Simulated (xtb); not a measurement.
## Frequency calculation, with input and output: CH₃ClF₂Si

CH₃ClF₂Si, computed with GFN1-xTB (xtb 6.7.1 later snapshot).

The geometry was optimised with GFN1-xTB.

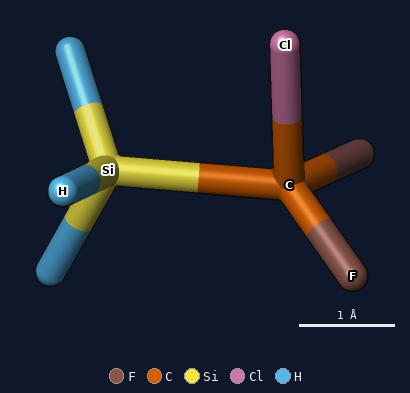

Fig. 1: The structure (stick view, seen at a tilt). Bond lengths as drawn: C–Cl 1.85 Å, C–F 1.34 Å, C–Si 1.92 Å and H–Si 1.45 to 1.47 Å.

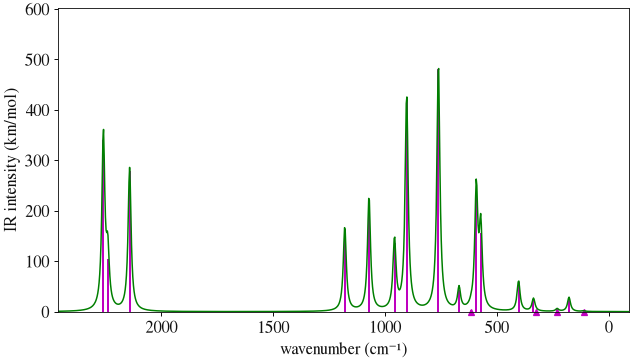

Fig. 2: Harmonic infrared spectrum, unscaled: sticks (degenerate modes added up, dark ones marked on the axis) with a Lorentzian envelope of 16 cm⁻¹ full width, scaled to the tallest stick. 18 modes from 110 to 2259 cm⁻¹, none imaginary. The strongest line is at 761 cm⁻¹ (482 km/mol).

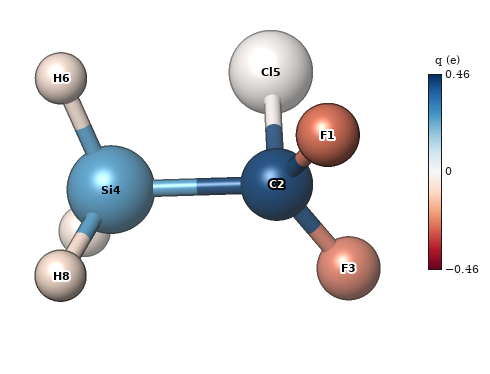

Fig. 3: Mulliken charges, as the colour of each atom (ball-and-stick view, seen at a tilt; atoms are numbered from 1 in the order of the input). By element: F −0.24, C +0.44, Si +0.26, Cl −0.02 and H −0.07 to −0.06 e.

These pictures come from the run below.

### Input file (struc.xyz)
```
8

F      1.66220    -0.50514     1.12465
C      0.94232    -0.30104     0.01634
F      1.55237    -0.96344    -0.97239
Si    -0.94240     0.04890     0.03862
Cl     1.07369     1.50212    -0.38442
H     -1.24864     0.96723     1.11306
H     -1.37565     0.44269    -1.28384
H     -1.66388    -1.19132     0.34798
```

### File .CHRG
```
0
```

### File .UHF
```
0
```

### File xtb.inp
```
$symmetry
   desy=0.05
$end
```

Command:
```bash
xtb struc.xyz --hess -I xtb.inp --gfn 1 --parallel 1 > out.txt
```

### Log
```
* xtb version 6.7.1
   ID    Z sym.   atoms
    1    9 F      1, 3
    2    6 C      2
    3   14 Si     4
    4   17 Cl     5
    5    1 H      6-8

           -------------------------------------------------
          |                Calculation Setup                |
           -------------------------------------------------

          program call               : xtb struc.xyz --hess -I xtb.inp --gfn 1 --parallel 1
          coordinate file            : struc.xyz
          omp threads                :                     1

           -------------------------------------------------
          |                 G F N 1 - x T B                 |
           -------------------------------------------------

      * Hamiltonian:
        H0-scaling (s, p, d)           1.850000    2.250000    2.000000
        zeta-weighting                 0.000000
      * Dispersion:
        s8                             2.400000
        a1                             0.630000
        a2                             5.000000
        s9                             0.000000
      * Repulsion:
        kExp                           1.500000
        rExp                           1.000000
      * Coulomb:
        alpha                          2.000000
        third order                    atomic
        anisotropic                    false
      * Halogen bond correction:
        rad-scale                      1.300000
        damping                        0.440000

          ...................................................
          :                      SETUP                      :
          :.................................................:
          :  # basis functions                  38          :
          :  # atomic orbitals                  36          :
          :  # shells                           18          :
          :  # electrons                        32          :
          :  # halogen bonds                     0          :
          :  max. iterations                   250          :
          :  Hamiltonian                  GFN1-xTB          :
          :  restarted?                      false          :
          :  GBSA solvation                  false          :
          :  PC potential                    false          :
          :  electronic temp.          300.0000000     K    :
          :  accuracy                    1.0000000          :
          :  -> integral cutoff          0.2500000E+02      :
          :  -> integral neglect         0.1000000E-07      :
          :  -> SCF convergence          0.1000000E-05 Eh   :
          :  -> wf. convergence          0.2000000E-04 e    :
          :  Broyden damping             0.4000000          :
          :  net charge                          0          :
          :  unpaired electrons                  0          :
          ...................................................

 iter      E             dE          RMSdq      gap      omega  full diag
   1    -20.0938097 -0.200938E+02  0.575E+00    5.71       0.0  T
   2    -20.1818569 -0.880471E-01  0.354E+00    5.81       1.0  T
   3    -20.1872914 -0.543450E-02  0.156E+00    5.86       1.0  T
   4    -20.1897581 -0.246670E-02  0.247E-01    5.74       1.0  T
   5    -20.1898779 -0.119816E-03  0.670E-02    5.76       1.0  T
   6    -20.1899105 -0.325586E-04  0.119E-02    5.77       3.0  T
   7    -20.1899109 -0.446128E-06  0.331E-03    5.77      10.7  T
   8    -20.1899109 -0.421638E-07  0.703E-04    5.77      50.3  T
   9    -20.1899109 -0.212662E-08  0.180E-04    5.77     196.3  T
  10    -20.1899109 -0.151587E-09  0.174E-05    5.77    2035.3  T

   *** convergence criteria satisfied after 10 iterations ***

         #    Occupation            Energy/Eh            Energy/eV
      -------------------------------------------------------------
         1        2.0000           -0.9516161             -25.8948
       ...           ...                  ...                  ...
        10        2.0000           -0.5537895             -15.0694
        11        2.0000           -0.5382996             -14.6479
        12        2.0000           -0.5049818             -13.7413
        13        2.0000           -0.5032110             -13.6931
        14        2.0000           -0.4827143             -13.1353
        15        2.0000           -0.4814017             -13.0996
        16        2.0000           -0.4532431             -12.3334 (HOMO)
        17                         -0.2411831              -6.5629 (LUMO)
        18                         -0.2136674              -5.8142
        19                         -0.2035418              -5.5387
        20                         -0.1581724              -4.3041
        21                         -0.1276741              -3.4742
       ...                                ...                  ...
        36                          1.5550707              42.3156
      -------------------------------------------------------------
                  HL-Gap            0.2120600 Eh            5.7704 eV
             Fermi-level           -0.3472131 Eh           -9.4481 eV

 SCC (total)                   0 d,  0 h,  0 min,  0.007 sec
 SCC setup                      ...        0 min,  0.000 sec (  0.906%)
 Dispersion                     ...        0 min,  0.000 sec (  0.398%)
 classical contributions        ...        0 min,  0.000 sec (  0.085%)
 integral evaluation            ...        0 min,  0.002 sec ( 23.264%)
 iterations                     ...        0 min,  0.003 sec ( 36.159%)
 molecular gradient             ...        0 min,  0.003 sec ( 37.152%)
 printout                       ...        0 min,  0.000 sec (  1.838%)

         :::::::::::::::::::::::::::::::::::::::::::::::::::::
         ::                     SUMMARY                     ::
         :::::::::::::::::::::::::::::::::::::::::::::::::::::
         :: total energy             -20.131965084755 Eh    ::
         :: gradient norm              0.000107953144 Eh/a0 ::
         :: HOMO-LUMO gap              5.770447415683 eV    ::
         ::.................................................::
         :: SCC energy               -20.189910943034 Eh    ::
         :: -> electrostatic           0.038119667075 Eh    ::
         :: repulsion energy           0.060514104381 Eh    ::
         :: dispersion energy         -0.002568246102 Eh    ::
         :: halogen bond corr.         0.000000000000 Eh    ::
         :: add. restraining           0.000000000000 Eh    ::
         :: total charge               0.000000000000 e     ::
         :::::::::::::::::::::::::::::::::::::::::::::::::::::

           -------------------------------------------------
          |                Numerical Hessian                |
           -------------------------------------------------
step length          :   0.00500
SCC accuracy         :   0.30000
Hessian scale factor :   1.00000
frozen atoms in %    :   0.00000    0
RMS gradient         :   0.00011
estimated CPU  time      0.00 min

writing file <hessian>, containing the non-mass-weighted Hessian matrix in atomic units (Eₕ/Bohr²).

 projected vibrational frequencies (cm⁻¹)
eigval :       -0.00    -0.00    -0.00    -0.00     0.00     0.00
eigval :      110.31   176.85   229.80   322.32   335.57   402.30
eigval :      571.45   591.28   614.34   668.43   760.82   902.74
eigval :      957.00  1071.08  1179.33  2141.61  2239.17  2258.94
           -------------------------------------------------
          |                Property Printout                |
           -------------------------------------------------

    * Orbital Energies and Occupations

         #    Occupation            Energy/Eh            Energy/eV
      -------------------------------------------------------------
         1        2.0000           -0.9516156             -25.8948
       ...           ...                  ...                  ...
         4        2.0000           -0.6847451             -18.6329
         5        2.0000           -0.6555954             -17.8397
         6        2.0000           -0.6237259             -16.9724
         7        2.0000           -0.6223660             -16.9354
         8        2.0000           -0.5989624             -16.2986
         9        2.0000           -0.5679452             -15.4546
        10        2.0000           -0.5537894             -15.0694
        11        2.0000           -0.5382995             -14.6479
        12        2.0000           -0.5049817             -13.7413
        13        2.0000           -0.5032108             -13.6931
        14        2.0000           -0.4827143             -13.1353
        15        2.0000           -0.4814015             -13.0996
        16        2.0000           -0.4532431             -12.3334 (HOMO)
        17                         -0.2411829              -6.5629 (LUMO)
        18                         -0.2136675              -5.8142
        19                         -0.2035419              -5.5387
        20                         -0.1581725              -4.3041
        21                         -0.1276741              -3.4742
        22                         -0.1058334              -2.8799
        23                         -0.0826190              -2.2482
        24                         -0.0761092              -2.0710
        25                         -0.0738694              -2.0101
        26                         -0.0703994              -1.9157
        27                         -0.0628310              -1.7097
       ...                                ...                  ...
        36                          1.5550706              42.3156
      -------------------------------------------------------------
                  HL-Gap            0.2120602 Eh            5.7705 eV
             Fermi-level           -0.3472130 Eh           -9.4481 eV

  Mulliken/CM5 charges         n(s)   n(p)   n(d)
     1     -0.24358 -0.26350   1.818  5.426  0.000
     2      0.43505  0.50255   1.110  2.455  0.000
     3     -0.24363 -0.26354   1.818  5.426  0.000
     4      0.26432 -0.04132   1.282  1.811  0.643
     5     -0.01647 -0.00211   1.938  5.092 -0.014
     6     -0.06113  0.02866   1.061  0.000  0.000
     7     -0.06108  0.02869   1.061  0.000  0.000
     8     -0.07348  0.01057   1.073  0.000  0.000

Wiberg/Mayer (AO) data.
largest (>0.10) Wiberg bond orders for each atom

 ---------------------------------------------------------------------------
     #   Z sym  total        # sym  WBO       # sym  WBO       # sym  WBO
 ---------------------------------------------------------------------------
     1   9      1.088 --     2      0.954
     2   6      3.597 --     1      0.954     3      0.954     4      0.842
                             5      0.804
     3   9      1.088 --     2      0.954
     4  14      4.173 --     6      0.935     7      0.935     8      0.929
                             2      0.842     5      0.454
     5  17      1.367 --     2      0.804     4      0.454
     6   1      0.992 --     4      0.935
     7   1      0.992 --     4      0.935
     8   1      0.988 --     4      0.929
 ---------------------------------------------------------------------------

Topologies differ in total number of bonds
Writing topology from bond orders to xtbtopo.mol

 dipole moment from electron density (au)
     X       Y       Z
  -0.4067   0.3215  -0.0494  total (Debye):    1.324

           -------------------------------------------------
          |               Frequency Printout                |
           -------------------------------------------------
 projected vibrational frequencies (cm⁻¹)
eigval :       -0.00    -0.00    -0.00    -0.00     0.00     0.00
eigval :      110.31   176.85   229.80   322.32   335.57   402.30
eigval :      571.45   591.28   614.34   668.43   760.82   902.74
eigval :      957.00  1071.08  1179.33  2141.61  2239.17  2258.94
 reduced masses (amu)
    1:     12.73    2:     17.08    3:     15.31    4:     12.54    5:     10.43    6:      6.77
Molecule has the following symmetry elements: (sigma)
It seems to be the Cs point group
    7:      5.51    8:     15.89    9:      1.22   10:      7.66   11:     15.12   12:     15.90
   13:      1.18   14:      1.16   15:      8.82   16:      6.38   17:      1.13   18:      1.04
   19:      1.03   20:     13.16   21:     13.27   22:      1.04   23:      1.02   24:      1.05
 IR intensities (km·mol⁻¹)
    1:      0.02    2:      0.03    3:      0.04    4:      0.30    5:      0.25    6:      0.11
    7:      1.35    8:     27.70    9:      5.19   10:      0.06   11:     24.94   12:     59.04
   13:    155.25   14:    235.02   15:      3.26   16:     42.83   17:    482.07   18:    418.92
   19:    136.67   20:    222.18   21:    163.94   22:    278.03   23:    103.71   24:    340.74
 Raman intensities (Ä⁴*amu⁻¹)
    1:      0.00    2:      0.00    3:      0.00    4:      0.00    5:      0.00    6:      0.00
    7:      0.00    8:      0.00    9:      0.00   10:      0.00   11:      0.00   12:      0.00
   13:      0.00   14:      0.00   15:      0.00   16:      0.00   17:      0.00   18:      0.00
   19:      0.00   20:      0.00   21:      0.00   22:      0.00   23:      0.00   24:      0.00
 output can be read by thermo (or use thermo option).
 writing <g98.out> molden fake output.
 recommended (thermochemical) frequency scaling factor: 1.0
           -------------------------------------------------
          |             Thermodynamic Functions             |
           -------------------------------------------------

cs  symmetry found (for desy threshold:  0.50E-01) used in thermo

          ...................................................
          :                      SETUP                      :
          :.................................................:
          :  # frequencies                          18      :
          :  # imaginary freq.                       0      :
          :  linear?                             false      :
          :  only rotor calc.                    false      :
          :  symmetry                               cs      :
          :  rotational number                       1      :
          :  scaling factor                  1.0000000      :
          :  rotor cutoff                   50.0000000 cm⁻¹ :
          :  imag. cutoff                  -20.0000000 cm⁻¹ :
          :.................................................:

    mode    ω/cm⁻¹     T·S(HO)/kcal·mol⁻¹    T·S(FR)/kcal·mol⁻¹   T·S(vib)
   ------------------------------------------------------------------------
       1    110.31    -0.97298 ( 95.95%)    -0.82189 (  4.05%)    -0.96686
       2    176.85    -0.70405 ( 99.37%)    -0.68216 (  0.63%)    -0.70391
       3    229.80    -0.56066 ( 99.78%)    -0.60460 (  0.22%)    -0.56076
   ------------------------------------------------------------------------

   temp. (K)  partition function   enthalpy   heat capacity  entropy
                                   cal/mol     cal/K/mol   cal/K/mol   J/K/mol
 298.15  VIB   15.3                 2359.300     16.478     13.316
         ROT  0.188E+06              888.727      2.981     27.111
         INT  0.288E+07             3248.028     19.459     40.427
         TR   0.385E+26             1481.212      4.968     40.175
         TOT                        4729.2399    24.4266    80.6022   337.2395

       T/K    H(0)-H(T)+PV         H(T)/Eh          T*S/Eh         G(T)/Eh
   ------------------------------------------------------------------------
    298.15    0.753652E-02    0.429241E-01    0.382967E-01    0.462742E-02
   ------------------------------------------------------------------------

         :::::::::::::::::::::::::::::::::::::::::::::::::::::
         ::                  THERMODYNAMIC                  ::
         :::::::::::::::::::::::::::::::::::::::::::::::::::::
         :: total free energy         -20.127337666641 Eh   ::
         ::.................................................::
         :: total energy              -20.131965084756 Eh   ::
         :: zero point energy           0.035387588622 Eh   ::
         :: G(RRHO) w/o ZPVE           -0.030760170507 Eh   ::
         :: G(RRHO) contrib.            0.004627418115 Eh   ::
         :::::::::::::::::::::::::::::::::::::::::::::::::::::

           -------------------------------------------------
          | TOTAL ENERGY              -20.131965084756 Eh   |
          | TOTAL ENTHALPY            -20.089040972557 Eh   |
          | TOTAL FREE ENERGY         -20.127337666641 Eh   |
          | GRADIENT NORM               0.000107860906 Eh/α |
          | HOMO-LUMO GAP               5.770451379375 eV   |
           -------------------------------------------------

------------------------------------------------------------------------
------------------------------------------------------------------------
 total:
 *  cpu-time:     0 d,  0 h,  0 min,  0.287 sec
 * ratio c/w:     1.000 speedup
 SCF:
 *  cpu-time:     0 d,  0 h,  0 min,  0.007 sec
 * ratio c/w:     1.000 speedup
 analytical hessian:
 *  cpu-time:     0 d,  0 h,  0 min,  0.274 sec
 * ratio c/w:     1.000 speedup
```

### File vibspectrum
```
$vibrational spectrum
#  mode     symmetry     wave number   IR intensity    selection rules
#                         cm**(-1)      (km*mol⁻¹)        IR
     1                      -0.00         0.00000          -
     2                      -0.00         0.00000          -
     3                      -0.00         0.00000          -
     4                      -0.00         0.00000          -
     5                       0.00         0.00000          -
     6                       0.00         0.00000          -
     7        a            110.31         1.34933         YES
     8        a            176.85        27.69896         YES
     9        a            229.80         5.19044         YES
    10        a            322.32         0.06140         YES
    11        a            335.57        24.94405         YES
    12        a            402.30        59.03753         YES
    13        a            571.45       155.25434         YES
    14        a            591.28       235.02406         YES
    15        a            614.34         3.25594         YES
    16        a            668.43        42.82514         YES
    17        a            760.82       482.06879         YES
    18        a            902.74       418.92077         YES
    19        a            957.00       136.67118         YES
    20        a           1071.08       222.18262         YES
    21        a           1179.33       163.93551         YES
    22        a           2141.61       278.03305         YES
    23        a           2239.17       103.70816         YES
    24        a           2258.94       340.73988         YES
$end
```

### Results in brief

| quantity | value |
| --- | --- |
| outcome | converged |
| electrons treated | 32 |
| total energy | −20.131965 hartree |
| dispersion energy | −0.002568 hartree |
| basis functions | 38 |
| HOMO | −12.33 eV |
| LUMO | −6.56 eV |
| zero-point energy | 0.035388 hartree |
| dipole moment | 1.32 D |
| wavenumbers, lowest and highest | 110 and 2259 cm⁻¹ |
| hardware | 1 thread of Arm Neoverse V1, 24 GiB of memory available, shared host |
| peak memory | 0.073 GiB |

### Remarks

Settings chosen away from the usual ones: method = gfn1-xtb; task = frequencies; x = {"symmetry_threshold": 0.05}; geo = {"prev": "A"}.
